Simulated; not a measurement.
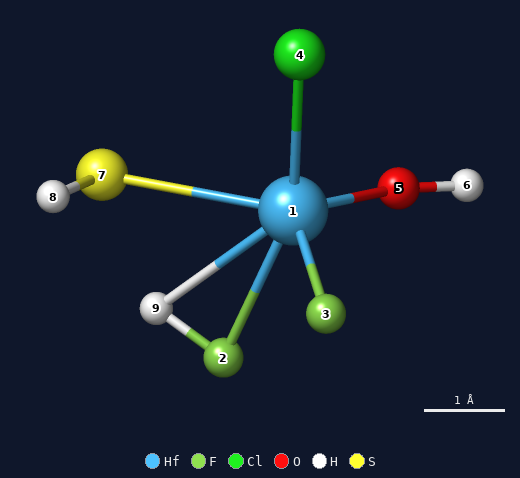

Figure 1. The input geometry (ball-and-stick view, seen at a tilt; atoms are numbered from 1 in the order of the input). Sticks mark near contacts.

HfH$_{3}$SClOF$_{2}$: molecular dynamics (part 1 of 4)

- system: HfH$_{3}$SClOF$_{2}$
- method: RKS revPBE-D4/def2-SVP

It belongs to a series of runs on one base structure; here: dynamics from the highest image of the converged band. Figures and captions count atoms from 1; the log counts them from 0 in places.

### Input
```yaml
crystal:
  periodic: [false, false, false]
  atoms:
    - { symbol: Hf, position_ang: [0.216742, 0.289099, -0.022901] }
    - { symbol: F, position_ang: [1.195175, -0.355191, 1.959947] }
    - { symbol: F, position_ang: [1.8442, -0.414853, -0.764632] }
    - { symbol: Cl, position_ang: [-0.41516, 1.687921, -1.831572] }
    - { symbol: O, position_ang: [-1.236376, -0.935554, 0.184975] }
    - { symbol: H, position_ang: [-1.814832, -1.698844, 0.051657] }
    - { symbol: S, position_ang: [0.096134, 2.164956, 1.800165] }
    - { symbol: H, position_ang: [1.214623, 2.796892, 1.338038] }
    - { symbol: H, position_ang: [0.924494, 0.609172, 2.291021] }
basis:
  gaussian: { orbitals: def2-SVP }
hamiltonian:
  xc: revpbe
  dispersion: d4
md:
  timestep: 0.5
  n_steps: 200
  ensemble: nve
  temperature: 100.0
  initial_velocities: maxwell_boltzmann
  seed: 5062
```

Launch command:
```bash
dft run input.yaml --threads 4 --pin off --max-ram 5120MiB --backend cpu --events-out ev --progress --plain --runs-dir out
```

### The program's output
```
Engine: dft, aarch64-unknown-linux-gnu
Functional definition: revPBE
  parameter kappa = 1.245
  parameter beta = 0.06672455060314922
  exchange = pbe_x(kappa = kappa, mu = beta*pi^2/3)
  correlation = pbe_c(beta = beta)
1327 factors; their error is unknown
mean field evaluation 1: about -32174.8531 eV, gradient 7.3e1 eV
mean field evaluation 2: about -32045.9466 eV, gradient 2.5e2 eV
mean field evaluation 4: about -32183.4611 eV, gradient 1.7e1 eV
mean field evaluation 8: about -32184.0232 eV, gradient 2.1e-1 eV
mean field evaluation 16: about -32183.9188 eV, gradient 7.2e-4 eV
mean field -32183.91877417 eV, -1182.7371999072 hartree, gradient 4.5e-5 eV, S^2 0.000000; 0 other end points of the search recorded, 0 dependent functions left out
the calculation of the forces begins
reference -32183.91887200 eV, -1182.7372035023 hartree; 37, 37 occupied and 88, 88 virtual orbitals, 1327 factors
md step     0: t =     0.00 fs  T =   100.0 K  F+E_penalty+E_count = -32184.44081339 eV  E_kin = 0.090482 eV  conserved = -32184.35033139 eV  (31 SCF iters)
these checks for a lower state are left out or cut short: starts, cluster_reference, orbital_swaps, neighbouring_geometries, increment
1327 factors; their error is unknown
mean field -32183.91833240 eV, -1182.7371836723 hartree, gradient 1.1e-5 eV, S^2 0.000000; 0 other end points of the search recorded, 0 dependent functions left out
the calculation of the forces begins
reference -32183.91843021 eV, -1182.7371872668 hartree; 37, 37 occupied and 88, 88 virtual orbitals, 1327 factors
md step     1: t =     0.50 fs  T =    99.5 K  F+E_penalty+E_count = -32184.44036475 eV  E_kin = 0.090040 eV  conserved = -32184.35032486 eV  (33 SCF iters, 3 dispersion substeps)
[... from here on the SCF iterations and repeated set-up lines of each step are left out, up to the last step ...]
md step     2: t =     1.00 fs  T =    98.1 K  F+E_penalty+E_count = -32184.43910630 eV  E_kin = 0.088798 eV  conserved = -32184.35030783 eV  (33 SCF iters, 3 dispersion substeps)
md step     3: t =     1.50 fs  T =    96.2 K  F+E_penalty+E_count = -32184.43730457 eV  E_kin = 0.087018 eV  conserved = -32184.35028697 eV  (33 SCF iters, 3 dispersion substeps)
md step     4: t =     2.00 fs  T =    94.0 K  F+E_penalty+E_count = -32184.43528719 eV  E_kin = 0.085018 eV  conserved = -32184.35026955 eV  (33 SCF iters, 3 dispersion substeps)
md step     5: t =     2.50 fs  T =    91.8 K  F+E_penalty+E_count = -32184.43332912 eV  E_kin = 0.083069 eV  conserved = -32184.35026058 eV  (33 SCF iters, 3 dispersion substeps)
md step     6: t =     3.00 fs  T =    89.9 K  F+E_penalty+E_count = -32184.43157354 eV  E_kin = 0.081312 eV  conserved = -32184.35026118 eV  (33 SCF iters, 3 dispersion substeps)
md step     7: t =     3.50 fs  T =    88.1 K  F+E_penalty+E_count = -32184.43001402 eV  E_kin = 0.079746 eV  conserved = -32184.35026847 eV  (33 SCF iters, 3 dispersion substeps)
md step     8: t =     4.00 fs  T =    86.5 K  F+E_penalty+E_count = -32184.42853909 eV  E_kin = 0.078262 eV  conserved = -32184.35027719 eV  (33 SCF iters, 3 dispersion substeps)
md step     9: t =     4.50 fs  T =    84.8 K  F+E_penalty+E_count = -32184.42701427 eV  E_kin = 0.076732 eV  conserved = -32184.35028194 eV  (33 SCF iters, 3 dispersion substeps)
md step    10: t =     5.00 fs  T =    83.0 K  F+E_penalty+E_count = -32184.42536260 eV  E_kin = 0.075082 eV  conserved = -32184.35028084 eV  (33 SCF iters, 3 dispersion substeps)
md step    11: t =     5.50 fs  T =    81.0 K  F+E_penalty+E_count = -32184.42359961 eV  E_kin = 0.073324 eV  conserved = -32184.35027532 eV  (33 SCF iters, 3 dispersion substeps)
md step    12: t =     6.00 fs  T =    79.1 K  F+E_penalty+E_count = -32184.42180901 eV  E_kin = 0.071539 eV  conserved = -32184.35026997 eV  (33 SCF iters, 3 dispersion substeps)
md step    13: t =     6.50 fs  T =    77.1 K  F+E_penalty+E_count = -32184.42007201 eV  E_kin = 0.069803 eV  conserved = -32184.35026935 eV  (33 SCF iters, 3 dispersion substeps)
md step    14: t =     7.00 fs  T =    75.3 K  F+E_penalty+E_count = -32184.41839813 eV  E_kin = 0.068123 eV  conserved = -32184.35027499 eV  (33 SCF iters, 3 dispersion substeps)
md step    15: t =     7.50 fs  T =    73.4 K  F+E_penalty+E_count = -32184.41670448 eV  E_kin = 0.066421 eV  conserved = -32184.35028330 eV  (33 SCF iters, 3 dispersion substeps)
md step    16: t =     8.00 fs  T =    71.4 K  F+E_penalty+E_count = -32184.41486490 eV  E_kin = 0.064576 eV  conserved = -32184.35028891 eV  (33 SCF iters, 3 dispersion substeps)
md step    17: t =     8.50 fs  T =    69.1 K  F+E_penalty+E_count = -32184.41279711 eV  E_kin = 0.062510 eV  conserved = -32184.35028667 eV  (33 SCF iters, 3 dispersion substeps)
md step    18: t =     9.00 fs  T =    66.6 K  F+E_penalty+E_count = -32184.41053987 eV  E_kin = 0.060264 eV  conserved = -32184.35027541 eV  (32 SCF iters, 3 dispersion substeps)
md step    19: t =     9.50 fs  T =    64.1 K  F+E_penalty+E_count = -32184.40827104 eV  E_kin = 0.058013 eV  conserved = -32184.35025851 eV  (32 SCF iters, 3 dispersion substeps)
md step    20: t =    10.00 fs  T =    61.9 K  F+E_penalty+E_count = -32184.40625518 eV  E_kin = 0.056013 eV  conserved = -32184.35024235 eV  (33 SCF iters, 3 dispersion substeps)
md step    21: t =    10.50 fs  T =    60.2 K  F+E_penalty+E_count = -32184.40474486 eV  E_kin = 0.054512 eV  conserved = -32184.35023328 eV  (33 SCF iters, 3 dispersion substeps)
md step    22: t =    11.00 fs  T =    59.3 K  F+E_penalty+E_count = -32184.40388103 eV  E_kin = 0.053646 eV  conserved = -32184.35023512 eV  (34 SCF iters, 3 dispersion substeps)
md step    23: t =    11.50 fs  T =    59.0 K  F+E_penalty+E_count = -32184.40363457 eV  E_kin = 0.053387 eV  conserved = -32184.35024730 eV  (33 SCF iters, 3 dispersion substeps)
md step    24: t =    12.00 fs  T =    59.2 K  F+E_penalty+E_count = -32184.40381467 eV  E_kin = 0.053549 eV  conserved = -32184.35026525 eV  (34 SCF iters, 3 dispersion substeps)
md step    25: t =    12.50 fs  T =    59.5 K  F+E_penalty+E_count = -32184.40414103 eV  E_kin = 0.053859 eV  conserved = -32184.35028192 eV  (34 SCF iters, 3 dispersion substeps)
md step    26: t =    13.00 fs  T =    59.7 K  F+E_penalty+E_count = -32184.40435300 eV  E_kin = 0.054062 eV  conserved = -32184.35029087 eV  (34 SCF iters, 3 dispersion substeps)
md step    27: t =    13.50 fs  T =    59.7 K  F+E_penalty+E_count = -32184.40431023 eV  E_kin = 0.054021 eV  conserved = -32184.35028917 eV  (34 SCF iters, 3 dispersion substeps)
md step    28: t =    14.00 fs  T =    59.4 K  F+E_penalty+E_count = -32184.40403920 eV  E_kin = 0.053761 eV  conserved = -32184.35027845 eV  (34 SCF iters, 3 dispersion substeps)
md step    29: t =    14.50 fs  T =    59.1 K  F+E_penalty+E_count = -32184.40370357 eV  E_kin = 0.053438 eV  conserved = -32184.35026509 eV  (34 SCF iters, 3 dispersion substeps)
md step    30: t =    15.00 fs  T =    58.9 K  F+E_penalty+E_count = -32184.40350771 eV  E_kin = 0.053251 eV  conserved = -32184.35025630 eV  (34 SCF iters, 3 dispersion substeps)
md step    31: t =    15.50 fs  T =    58.9 K  F+E_penalty+E_count = -32184.40358494 eV  E_kin = 0.053328 eV  conserved = -32184.35025662 eV  (34 SCF iters, 3 dispersion substeps)
md step    32: t =    16.00 fs  T =    59.3 K  F+E_penalty+E_count = -32184.40392802 eV  E_kin = 0.053663 eV  conserved = -32184.35026548 eV  (34 SCF iters, 3 dispersion substeps)
md step    33: t =    16.50 fs  T =    59.8 K  F+E_penalty+E_count = -32184.40439780 eV  E_kin = 0.054120 eV  conserved = -32184.35027791 eV  (34 SCF iters, 3 dispersion substeps)
md step    34: t =    17.00 fs  T =    60.2 K  F+E_penalty+E_count = -32184.40479902 eV  E_kin = 0.054511 eV  conserved = -32184.35028771 eV  (34 SCF iters, 3 dispersion substeps)
md step    35: t =    17.50 fs  T =    60.4 K  F+E_penalty+E_count = -32184.40497625 eV  E_kin = 0.054685 eV  conserved = -32184.35029081 eV  (34 SCF iters, 3 dispersion substeps)
md step    36: t =    18.00 fs  T =    60.3 K  F+E_penalty+E_count = -32184.40487755 eV  E_kin = 0.054590 eV  conserved = -32184.35028708 eV  (34 SCF iters, 3 dispersion substeps)
md step    37: t =    18.50 fs  T =    60.0 K  F+E_penalty+E_count = -32184.40455827 eV  E_kin = 0.054279 eV  conserved = -32184.35027964 eV  (32 SCF iters, 3 dispersion substeps)
md step    38: t =    19.00 fs  T =    59.5 K  F+E_penalty+E_count = -32184.40413261 eV  E_kin = 0.053860 eV  conserved = -32184.35027300 eV  (34 SCF iters, 3 dispersion substeps)
md step    39: t =    19.50 fs  T =    59.1 K  F+E_penalty+E_count = -32184.40370393 eV  E_kin = 0.053433 eV  conserved = -32184.35027060 eV  (34 SCF iters, 3 dispersion substeps)
md step    40: t =    20.00 fs  T =    58.6 K  F+E_penalty+E_count = -32184.40331081 eV  E_kin = 0.053038 eV  conserved = -32184.35027325 eV  (33 SCF iters, 3 dispersion substeps)
md step    41: t =    20.50 fs  T =    58.2 K  F+E_penalty+E_count = -32184.40291372 eV  E_kin = 0.052635 eV  conserved = -32184.35027888 eV  (33 SCF iters, 3 dispersion substeps)
md step    42: t =    21.00 fs  T =    57.6 K  F+E_penalty+E_count = -32184.40242725 eV  E_kin = 0.052144 eV  conserved = -32184.35028351 eV  (33 SCF iters, 3 dispersion substeps)
md step    43: t =    21.50 fs  T =    56.9 K  F+E_penalty+E_count = -32184.40178175 eV  E_kin = 0.051498 eV  conserved = -32184.35028330 eV  (33 SCF iters, 3 dispersion substeps)
md step    44: t =    22.00 fs  T =    56.0 K  F+E_penalty+E_count = -32184.40098266 eV  E_kin = 0.050706 eV  conserved = -32184.35027678 eV  (33 SCF iters, 3 dispersion substeps)
md step    45: t =    22.50 fs  T =    55.1 K  F+E_penalty+E_count = -32184.40013280 eV  E_kin = 0.049867 eV  conserved = -32184.35026611 eV  (33 SCF iters, 3 dispersion substeps)
md step    46: t =    23.00 fs  T =    54.3 K  F+E_penalty+E_count = -32184.39939747 eV  E_kin = 0.049141 eV  conserved = -32184.35025666 eV  (33 SCF iters, 3 dispersion substeps)
md step    47: t =    23.50 fs  T =    53.8 K  F+E_penalty+E_count = -32184.39892142 eV  E_kin = 0.048667 eV  conserved = -32184.35025433 eV  (33 SCF iters, 3 dispersion substeps)
md step    48: t =    24.00 fs  T =    53.6 K  F+E_penalty+E_count = -32184.39873875 eV  E_kin = 0.048477 eV  conserved = -32184.35026205 eV  (33 SCF iters, 3 dispersion substeps)
md step    49: t =    24.50 fs  T =    53.5 K  F+E_penalty+E_count = -32184.39872840 eV  E_kin = 0.048451 eV  conserved = -32184.35027766 eV  (33 SCF iters, 3 dispersion substeps)
md step    50: t =    25.00 fs  T =    53.4 K  F+E_penalty+E_count = -32184.39864809 eV  E_kin = 0.048354 eV  conserved = -32184.35029456 eV  (33 SCF iters, 3 dispersion substeps)
md step    51: t =    25.50 fs  T =    53.0 K  F+E_penalty+E_count = -32184.39823599 eV  E_kin = 0.047931 eV  conserved = -32184.35030499 eV  (33 SCF iters, 3 dispersion substeps)
md step    52: t =    26.00 fs  T =    52.0 K  F+E_penalty+E_count = -32184.39733046 eV  E_kin = 0.047027 eV  conserved = -32184.35030392 eV  (33 SCF iters, 3 dispersion substeps)
md step    53: t =    26.50 fs  T =    50.5 K  F+E_penalty+E_count = -32184.39594833 eV  E_kin = 0.045657 eV  conserved = -32184.35029135 eV  (34 SCF iters, 3 dispersion substeps)
md step    54: t =    27.00 fs  T =    48.6 K  F+E_penalty+E_count = -32184.39428627 eV  E_kin = 0.044014 eV  conserved = -32184.35027192 eV  (34 SCF iters, 3 dispersion substeps)
md step    55: t =    27.50 fs  T =    46.9 K  F+E_penalty+E_count = -32184.39264842 eV  E_kin = 0.042396 eV  conserved = -32184.35025279 eV  (34 SCF iters, 3 dispersion substeps)
md step    56: t =    28.00 fs  T =    45.4 K  F+E_penalty+E_count = -32184.39133486 eV  E_kin = 0.041094 eV  conserved = -32184.35024058 eV  (34 SCF iters, 3 dispersion substeps)
md step    57: t =    28.50 fs  T =    44.5 K  F+E_penalty+E_count = -32184.39053786 eV  E_kin = 0.040299 eV  conserved = -32184.35023890 eV  (32 SCF iters, 3 dispersion substeps)
md step    58: t =    29.00 fs  T =    44.2 K  F+E_penalty+E_count = -32184.39028469 eV  E_kin = 0.040037 eV  conserved = -32184.35024727 eV  (33 SCF iters, 3 dispersion substeps)
md step    59: t =    29.50 fs  T =    44.4 K  F+E_penalty+E_count = -32184.39044517 eV  E_kin = 0.040184 eV  conserved = -32184.35026151 eV  (33 SCF iters, 3 dispersion substeps)
md step    60: t =    30.00 fs  T =    44.8 K  F+E_penalty+E_count = -32184.39079707 eV  E_kin = 0.040521 eV  conserved = -32184.35027563 eV  (34 SCF iters, 3 dispersion substeps)
md step    61: t =    30.50 fs  T =    45.1 K  F+E_penalty+E_count = -32184.39111921 eV  E_kin = 0.040835 eV  conserved = -32184.35028454 eV  (34 SCF iters, 3 dispersion substeps)
md step    62: t =    31.00 fs  T =    45.3 K  F+E_penalty+E_count = -32184.39127081 eV  E_kin = 0.040984 eV  conserved = -32184.35028635 eV  (34 SCF iters, 3 dispersion substeps)
md step    63: t =    31.50 fs  T =    45.2 K  F+E_penalty+E_count = -32184.39122043 eV  E_kin = 0.040937 eV  conserved = -32184.35028320 eV  (33 SCF iters, 3 dispersion substeps)
md step    64: t =    32.00 fs  T =    45.0 K  F+E_penalty+E_count = -32184.39101345 eV  E_kin = 0.040734 eV  conserved = -32184.35027979 eV  (33 SCF iters, 3 dispersion substeps)
md step    65: t =    32.50 fs  T =    44.7 K  F+E_penalty+E_count = -32184.39070088 eV  E_kin = 0.040421 eV  conserved = -32184.35028010 eV  (33 SCF iters, 3 dispersion substeps)
md step    66: t =    33.00 fs  T =    44.2 K  F+E_penalty+E_count = -32184.39027747 eV  E_kin = 0.039993 eV  conserved = -32184.35028493 eV  (33 SCF iters, 3 dispersion substeps)
md step    67: t =    33.50 fs  T =    43.5 K  F+E_penalty+E_count = -32184.38967010 eV  E_kin = 0.039379 eV  conserved = -32184.35029112 eV  (33 SCF iters, 3 dispersion substeps)
md step    68: t =    34.00 fs  T =    42.5 K  F+E_penalty+E_count = -32184.38878568 eV  E_kin = 0.038492 eV  conserved = -32184.35029371 eV  (33 SCF iters, 3 dispersion substeps)
md step    69: t =    34.50 fs  T =    41.2 K  F+E_penalty+E_count = -32184.38758680 eV  E_kin = 0.037298 eV  conserved = -32184.35028915 eV  (33 SCF iters, 3 dispersion substeps)
md step    70: t =    35.00 fs  T =    39.6 K  F+E_penalty+E_count = -32184.38614615 eV  E_kin = 0.035869 eV  conserved = -32184.35027757 eV  (33 SCF iters, 3 dispersion substeps)
md step    71: t =    35.50 fs  T =    38.0 K  F+E_penalty+E_count = -32184.38464463 eV  E_kin = 0.034382 eV  conserved = -32184.35026292 eV  (34 SCF iters, 3 dispersion substeps)
md step    72: t =    36.00 fs  T =    36.5 K  F+E_penalty+E_count = -32184.38331112 eV  E_kin = 0.033060 eV  conserved = -32184.35025093 eV  (33 SCF iters, 3 dispersion substeps)
md step    73: t =    36.50 fs  T =    35.5 K  F+E_penalty+E_count = -32184.38233348 eV  E_kin = 0.032087 eV  conserved = -32184.35024651 eV  (33 SCF iters, 3 dispersion substeps)
md step    74: t =    37.00 fs  T =    34.8 K  F+E_penalty+E_count = -32184.38178164 eV  E_kin = 0.031530 eV  conserved = -32184.35025160 eV  (34 SCF iters, 3 dispersion substeps)
md step    75: t =    37.50 fs  T =    34.6 K  F+E_penalty+E_count = -32184.38157718 eV  E_kin = 0.031313 eV  conserved = -32184.35026419 eV  (34 SCF iters, 3 dispersion substeps)
md step    76: t =    38.00 fs  T =    34.5 K  F+E_penalty+E_count = -32184.38152384 eV  E_kin = 0.031245 eV  conserved = -32184.35027918 eV  (34 SCF iters, 3 dispersion substeps)
md step    77: t =    38.50 fs  T =    34.4 K  F+E_penalty+E_count = -32184.38138804 eV  E_kin = 0.031098 eV  conserved = -32184.35029016 eV  (31 SCF iters, 3 dispersion substeps)
md step    78: t =    39.00 fs  T =    33.9 K  F+E_penalty+E_count = -32184.38099902 eV  E_kin = 0.030707 eV  conserved = -32184.35029218 eV  (34 SCF iters, 3 dispersion substeps)
md step    79: t =    39.50 fs  T =    33.2 K  F+E_penalty+E_count = -32184.38032579 eV  E_kin = 0.030042 eV  conserved = -32184.35028418 eV  (34 SCF iters, 3 dispersion substeps)
md step    80: t =    40.00 fs  T =    32.3 K  F+E_penalty+E_count = -32184.37949363 eV  E_kin = 0.029224 eV  conserved = -32184.35026958 eV  (34 SCF iters, 3 dispersion substeps)
md step    81: t =    40.50 fs  T =    31.5 K  F+E_penalty+E_count = -32184.37872838 eV  E_kin = 0.028473 eV  conserved = -32184.35025556 eV  (34 SCF iters, 3 dispersion substeps)
md step    82: t =    41.00 fs  T =    30.9 K  F+E_penalty+E_count = -32184.37824914 eV  E_kin = 0.028001 eV  conserved = -32184.35024846 eV  (33 SCF iters, 3 dispersion substeps)
md step    83: t =    41.50 fs  T =    30.9 K  F+E_penalty+E_count = -32184.37816664 eV  E_kin = 0.027915 eV  conserved = -32184.35025155 eV  (33 SCF iters, 3 dispersion substeps)
md step    84: t =    42.00 fs  T =    31.1 K  F+E_penalty+E_count = -32184.37843708 eV  E_kin = 0.028175 eV  conserved = -32184.35026223 eV  (33 SCF iters, 3 dispersion substeps)
md step    85: t =    42.50 fs  T =    31.6 K  F+E_penalty+E_count = -32184.37889917 eV  E_kin = 0.028625 eV  conserved = -32184.35027434 eV  (33 SCF iters, 3 dispersion substeps)
md step    86: t =    43.00 fs  T =    32.1 K  F+E_penalty+E_count = -32184.37936810 eV  E_kin = 0.029087 eV  conserved = -32184.35028154 eV  (33 SCF iters, 3 dispersion substeps)
md step    87: t =    43.50 fs  T =    32.6 K  F+E_penalty+E_count = -32184.37973327 eV  E_kin = 0.029453 eV  conserved = -32184.35028064 eV  (33 SCF iters, 3 dispersion substeps)
md step    88: t =    44.00 fs  T =    32.9 K  F+E_penalty+E_count = -32184.38000850 eV  E_kin = 0.029735 eV  conserved = -32184.35027317 eV  (33 SCF iters, 3 dispersion substeps)
md step    89: t =    44.50 fs  T =    33.2 K  F+E_penalty+E_count = -32184.38031287 eV  E_kin = 0.030050 eV  conserved = -32184.35026318 eV  (33 SCF iters, 3 dispersion substeps)
md step    90: t =    45.00 fs  T =    33.8 K  F+E_penalty+E_count = -32184.38080209 eV  E_kin = 0.030546 eV  conserved = -32184.35025630 eV  (33 SCF iters, 3 dispersion substeps)
md step    91: t =    45.50 fs  T =    34.6 K  F+E_penalty+E_count = -32184.38158403 eV  E_kin = 0.031328 eV  conserved = -32184.35025615 eV  (33 SCF iters, 3 dispersion substeps)
md step    92: t =    46.00 fs  T =    35.8 K  F+E_penalty+E_count = -32184.38266196 eV  E_kin = 0.032399 eV  conserved = -32184.35026309 eV  (33 SCF iters, 3 dispersion substeps)
md step    93: t =    46.50 fs  T =    37.2 K  F+E_penalty+E_count = -32184.38392849 eV  E_kin = 0.033654 eV  conserved = -32184.35027413 eV  (33 SCF iters, 3 dispersion substeps)
md step    94: t =    47.00 fs  T =    38.6 K  F+E_penalty+E_count = -32184.38521187 eV  E_kin = 0.034928 eV  conserved = -32184.35028435 eV  (33 SCF iters, 3 dispersion substeps)
md step    95: t =    47.50 fs  T =    39.9 K  F+E_penalty+E_count = -32184.38635272 eV  E_kin = 0.036064 eV  conserved = -32184.35028912 eV  (33 SCF iters, 3 dispersion substeps)
md step    96: t =    48.00 fs  T =    40.9 K  F+E_penalty+E_count = -32184.38727512 eV  E_kin = 0.036988 eV  conserved = -32184.35028677 eV  (32 SCF iters, 3 dispersion substeps)
md step    97: t =    48.50 fs  T =    41.7 K  F+E_penalty+E_count = -32184.38801365 eV  E_kin = 0.037734 eV  conserved = -32184.35027930 eV  (33 SCF iters, 3 dispersion substeps)
md step    98: t =    49.00 fs  T =    42.4 K  F+E_penalty+E_count = -32184.38867970 eV  E_kin = 0.038408 eV  conserved = -32184.35027212 eV  (33 SCF iters, 3 dispersion substeps)
md step    99: t =    49.50 fs  T =    43.2 K  F+E_penalty+E_count = -32184.38937862 eV  E_kin = 0.039108 eV  conserved = -32184.35027091 eV  (33 SCF iters, 3 dispersion substeps)
```

The revPBE-D4/def2-SVP dynamics run behind this (9 atoms in its input) took 6.3 min of wall time on 4 threads of Arm Neoverse V1, with a peak memory of 0.19 GiB. The host was shared, and the program was a development build.
